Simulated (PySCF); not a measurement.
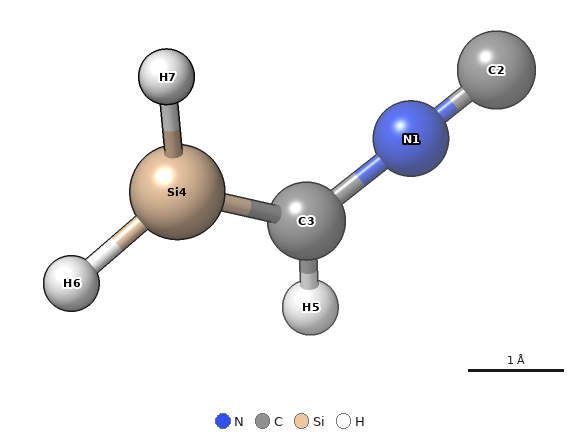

**Figure 1.** The starting structure (ball-and-stick view, seen at a tilt; atoms are numbered from 1 in the order of the input).

## Geometry relaxation, with input and output: C2H3NSi

System: C2H3NSi.
Method: RKS PBE-D4/def2-SVP, density fitting (PySCF 2.14.0).

Input file:
```python
import json, numpy as np
from pyscf import gto, scf, dft, mp, cc
EV, BOHR = 27.211386245988, 0.529177210903
mol = gto.M(atom="""
N 0.764292 -1.212881 0.662459
C 1.034795 -2.327815 0.805514
C 0.427555 0.138852 0.479232
Si -0.712208 0.680958 -0.679144
H 0.932189 0.855979 1.119470
H -1.010140 2.118812 -0.814506
H -1.430884 -0.244165 -1.573387
""", basis="def2-svp", charge=0, spin=0, max_memory=4335, verbose=0)
def mean_field(mol, dm=None):
    mf = dft.RKS(mol, xc="pbe").density_fit()
    mf.conv_tol = 1e-9; mf.grids.level = 4
    mf.kernel(dm0=dm)
    if not mf.converged: mf = mf.newton().run(mf.mo_coeff, mf.mo_occ)
    assert mf.converged
    return mf
def d4(mol):
    from pyscf.dispersion.dftd4 import DFTD4Dispersion
    real = gto.M(atom=[(mol.atom_pure_symbol(i), mol.atom_coord(i)) for i in range(7)], unit='B', charge=mol.charge, spin=None, basis='def2-svp', verbose=0)
    r = DFTD4Dispersion(real, xc="pbe", atm=True).get_dispersion(grad=True); return r["energy"], r["gradient"]
def energy_and_gradient(mol, dm=None):
    mf = mean_field(mol, dm); e, g = d4(mol)
    return mf, (mf.e_tot + e) * EV, (mf.nuc_grad_method().kernel()[:7] + g) * EV / BOHR
out = {}
# rational-function steps on a BFGS-updated Hessian; the first Hessian (eV/A^2) comes from GFN2-xTB
H = np.load("h0.npy"); x = mol.atom_coords(unit="A").ravel(); dm = old = None; trust = 0.2; steps = []
for it in range(90):
    mol.set_geom_(x.reshape(-1, 3), unit="A"); mf, e, g = energy_and_gradient(mol, dm); g = g.ravel(); dm = mf.make_rdm1()
    print(f"relax step {it + 1}: E = {e:.6f} eV, largest force component {abs(g).max():.4f} eV/A", flush=True); steps.append([e, x.reshape(-1, 3).tolist(), (-g).reshape(-1, 3).tolist()])
    if abs(g).max() < 0.03: out['converged'] = True; break
    if old is not None:
        s, z = x - old[0], g - old[1]
        if s @ z > 1e-8: H = H + np.outer(z, z) / (s @ z) - np.outer(H @ s, H @ s) / (s @ H @ s)
        trust = max(0.03, trust / 2) if e > old[2] + 1e-4 else min(0.35, trust * 1.3)
    w, V = np.linalg.eigh(H); w = np.maximum(abs(w), 0.08); f = V.T @ g; M = np.diag(np.append(w, 0.0)); M[-1, :-1] = M[:-1, -1] = f
    dx = V @ (-f / (w - np.linalg.eigvalsh(M)[0])); big = np.linalg.norm(dx.reshape(-1, 3), axis=1).max(); dx *= min(1, trust / big)
    old = (x, g, e); x = x + dx
out.update(energy=e, forces=steps[-1][2], positions=steps[-1][1], steps=steps)
out['s2'] = mf.spin_square()[0]; out['nelec'] = mol.nelec
print(f"Total energy {out['energy']:.6f} eV, <S^2> {out['s2']:.4f}")
json.dump(out, open("out.json", "w"), default=float)
```

Hardware: 2 threads of Oxide Virtual Turin-like, 27 GiB of memory available, shared host.

Run as:
```bash
OMP_NUM_THREADS=2 python run.py
```

Output:
```
relax step 1: E = -11473.554360 eV, largest force component 5.2744 eV/A
relax step 2: E = -11473.679253 eV, largest force component 0.9216 eV/A
relax step 3: E = -11473.634649 eV, largest force component 1.8861 eV/A
relax step 4: E = -11473.678843 eV, largest force component 0.5681 eV/A
relax step 5: E = -11473.683528 eV, largest force component 0.6578 eV/A
relax step 6: E = -11473.689509 eV, largest force component 0.0924 eV/A
relax step 7: E = -11473.679929 eV, largest force component 0.3422 eV/A
relax step 8: E = -11473.690431 eV, largest force component 0.0360 eV/A
relax step 9: E = -11473.690502 eV, largest force component 0.0293 eV/A
```

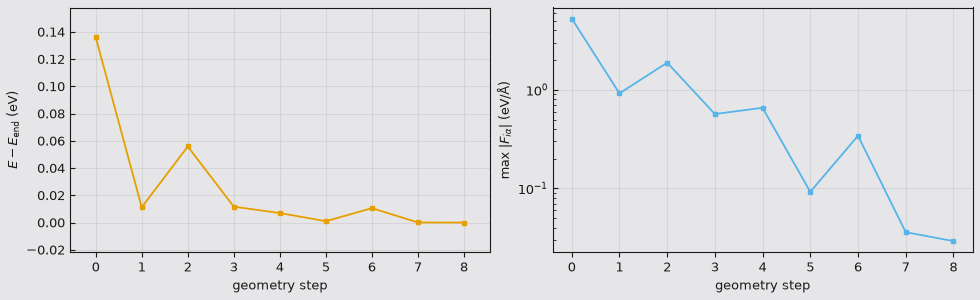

**Figure 2.** Progress of the relaxation, step by step (the first geometry is step 0 here and step 1 in the log).

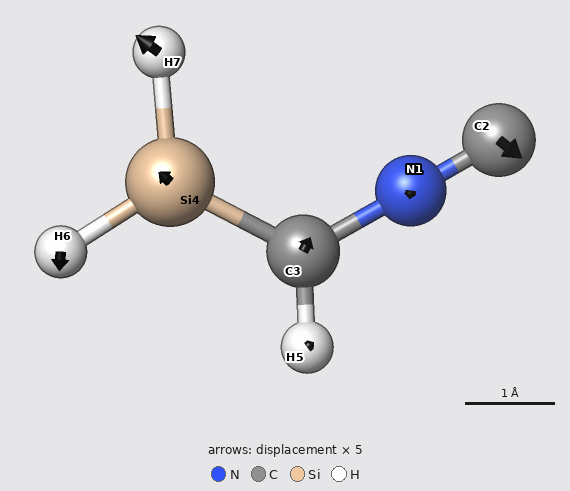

**Figure 3.** The starting structure with the displacements as black arrows, magnified 5 times (ball-and-stick view, seen on its broad side). The two geometries are laid on each other by the best rigid fit. The largest move after the best rigid fit is that of C2, 0.069 Å. Largest moves by element: C 0.069 Å, H 0.067 Å, Si 0.035 Å, N 0.019 Å. Among the contacts that change: N1–C3 1.405 → 1.363 Å, N1–C2 1.156 → 1.195 Å, C3–Si4 1.713 → 1.748 Å, C3–H5 1.086 → 1.106 Å. Among the angles that change: N1–C3–Si4 123.5° → 125.9°. After 8 geometry steps the energy has fallen by 0.136 eV. The largest force component goes from 5.3 to 0.029 eV/Å. (Atoms are counted from 1 in the order of the input.)

```
Total energy -11473.690502 eV, <S^2> 0.0000
```

Trajectory as extended XYZ (Å, eV, eV/Å), 9 frames, from step=1 to step=9:
```
7
Properties=species:S:1:pos:R:3:forces:R:3 step=1 energy=-11473.55436
N     0.7643   -1.2129    0.6625   -1.1834   5.2744  -0.5686
C     1.0348   -2.3278    0.8055    0.9640  -3.9525   0.5125
C     0.4276    0.1389    0.4792    0.4865  -1.8763   0.2731
Si   -0.7122    0.6810   -0.6791   -0.4848   0.1915  -0.4972
H     0.9322    0.8560    1.1195    0.3874   0.2710   0.4508
H    -1.0101    2.1188   -0.8145   -0.0183   0.3218   0.0253
H    -1.4309   -0.2442   -1.5734   -0.1513  -0.2296  -0.1959
7
Properties=species:S:1:pos:R:3:forces:R:3 step=2 energy=-11473.67925
N     0.7583   -1.1934    0.6585    0.2871  -0.9216   0.1901
C     1.0924   -2.3235    0.8720   -0.0970   0.2266  -0.0774
C     0.4132    0.0925    0.4553    0.1766   0.6525   0.2803
Si   -0.7335    0.6881   -0.7004   -0.2839   0.0949  -0.2956
H     0.9314    0.8240    1.1112   -0.0653  -0.0571  -0.0795
H    -0.9884    2.1560   -0.7815    0.0089  -0.0279   0.0053
H    -1.4678   -0.2331   -1.6153   -0.0263   0.0327  -0.0230
7
Properties=species:S:1:pos:R:3:forces:R:3 step=3 energy=-11473.63465
N     0.7930   -1.1513    0.7047    0.0637  -1.8861  -0.1980
C     0.9426   -2.3568    0.6997   -0.0569   1.7518   0.1891
C     0.4523    0.1557    0.5109    0.1256  -0.1095   0.1081
Si   -0.7134    0.6559   -0.6842   -0.1090   0.2902  -0.0764
H     0.9637    0.8957    1.1551   -0.0353  -0.0231  -0.0345
H    -1.0018    2.1154   -0.8073   -0.0307  -0.0239  -0.0337
H    -1.4293   -0.3028   -1.5777    0.0424   0.0009   0.0450
7
Properties=species:S:1:pos:R:3:forces:R:3 step=4 energy=-11473.67884
N     0.7874   -1.1788    0.6949   -0.1959   0.4396  -0.1589
C     1.0284   -2.3437    0.7964    0.0755  -0.0150   0.0859
C     0.4350    0.1363    0.4883    0.1351  -0.5681   0.0620
Si   -0.7284    0.6640   -0.6994   -0.0390   0.1651  -0.0178
H     0.9459    0.8739    1.1321    0.0069   0.0094   0.0130
H    -1.0004    2.1274   -0.8038   -0.0160  -0.0153  -0.0175
H    -1.4608   -0.2670   -1.6070    0.0333  -0.0153   0.0332
7
Properties=species:S:1:pos:R:3:forces:R:3 step=5 energy=-11473.68353
N     0.7401   -1.2217    0.6290    0.1143  -0.5495   0.0629
C     1.0032   -2.3786    0.7729    0.0107   0.0148  -0.0028
C     0.4341    0.0835    0.4686   -0.0316   0.6578   0.0823
Si   -0.7162    0.7301   -0.6733   -0.0725  -0.1278  -0.1053
H     0.9661    0.7852    1.1423   -0.0163  -0.0625  -0.0393
H    -0.9668    2.1972   -0.7426    0.0283   0.0140   0.0276
H    -1.4538   -0.1805   -1.5969   -0.0329   0.0529  -0.0253
7
Properties=species:S:1:pos:R:3:forces:R:3 step=6 energy=-11473.68951
N     0.7269   -1.2446    0.6267    0.0490  -0.0684   0.0187
C     1.0115   -2.3995    0.7479   -0.0438   0.0924   0.0031
C     0.4212    0.0766    0.4816    0.0024   0.0176  -0.0585
Si   -0.7122    0.7345   -0.6757   -0.0166   0.0251   0.0067
H     0.9713    0.7664    1.1497   -0.0227  -0.0253  -0.0036
H    -0.9204    2.2142   -0.7205    0.0087  -0.0710   0.0131
H    -1.4915   -0.1325   -1.6096    0.0230   0.0292   0.0206
7
Properties=species:S:1:pos:R:3:forces:R:3 step=7 energy=-11473.67993
N     0.7574   -1.2391    0.6170   -0.0344  -0.0647   0.0539
C     0.9605   -2.4040    0.8081    0.0143   0.3310  -0.1027
C     0.4678    0.0888    0.4386   -0.1327  -0.3422   0.0505
Si   -0.7275    0.7211   -0.6707    0.0729   0.0870   0.0114
H     0.9838    0.7781    1.1304    0.0499   0.0345  -0.0210
H    -0.9648    2.1956   -0.6763    0.0186  -0.0384  -0.0341
H    -1.4707   -0.1294   -1.6467    0.0117  -0.0073   0.0422
7
Properties=species:S:1:pos:R:3:forces:R:3 step=8 energy=-11473.69043
N     0.7451   -1.2340    0.6309   -0.0155   0.0268  -0.0129
C     1.0170   -2.3890    0.7650    0.0173  -0.0360   0.0122
C     0.4286    0.0827    0.4721   -0.0035  -0.0227  -0.0035
Si   -0.7200    0.7228   -0.6773    0.0052   0.0050   0.0046
H     0.9615    0.7790    1.1450    0.0064   0.0174   0.0087
H    -0.9456    2.1949   -0.7150   -0.0019   0.0193   0.0000
H    -1.4795   -0.1466   -1.6202   -0.0079  -0.0100  -0.0090
7
Properties=species:S:1:pos:R:3:forces:R:3 step=9 energy=-11473.69050
N     0.7373   -1.2463    0.6215    0.0094  -0.0175   0.0069
C     1.0143   -2.4006    0.7574   -0.0074   0.0180  -0.0037
C     0.4267    0.0724    0.4711   -0.0151   0.0293  -0.0159
Si   -0.7174    0.7325   -0.6737    0.0060  -0.0031   0.0070
H     0.9644    0.7633    1.1477   -0.0078  -0.0121  -0.0088
H    -0.9310    2.2094   -0.6988    0.0057  -0.0288   0.0029
H    -1.4865   -0.1242   -1.6235    0.0093   0.0139   0.0116
```

Results in brief:

```tsv
quantity	value
outcome	converged
total energy	−11473.6905 eV
largest force (length of the vector) at the end	0.037 eV/Å
wall time	51 s (CPU time 96 s)
peak memory	0.74 GiB
```
